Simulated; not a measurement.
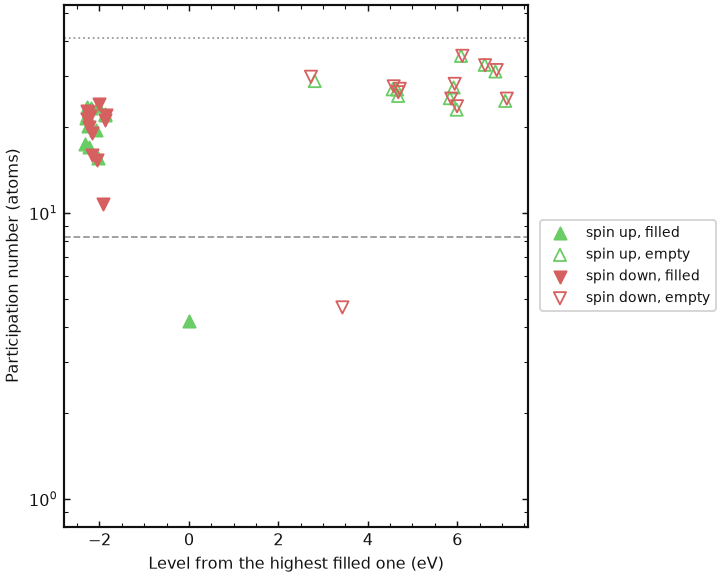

Levels near the gap of a 41-atom cell against the number of atoms over which each spreads (dotted: all atoms; dashed: a fifth of them). Host SrSnO₃ with interstitial H.

The material is Sr8Sn8O24H (defect cell), 41 atoms in the cell.

Method: DFT, HSE06, PAW, plane waves, one k point, (0.25, 0.25, 0.25), 420 eV cutoff, Fermi-Dirac smearing of 0.01 eV.

**Which of these levels are localised (under the dashed line)?**

2 of the 48 levels shown spread over less than a fifth of the cell: 0.00 eV (spin up, filled, over about 4 atoms, mostly O) and 3.43 eV (spin down, empty, over about 5 atoms, mostly H).

**What is the spin state?**

The cell's moment is 1.0 μB.

**How far apart are the highest filled and the lowest empty level?**

The lowest empty level lies 2.73 eV above the highest filled one.

One k point in a finite cell, so levels carry errors of tenths of an eV.

Timing: the HSE06 single point behind this (41 atoms in its input) took 3.2 min on 7 threads of Arm Neoverse V2. Launch command: `dft run in.yaml --threads 7 --pin off --max-ram 13300MiB --runs-dir r --events-out ev --progress --plain`. The host was shared, so the time is rough. The program was a development build.
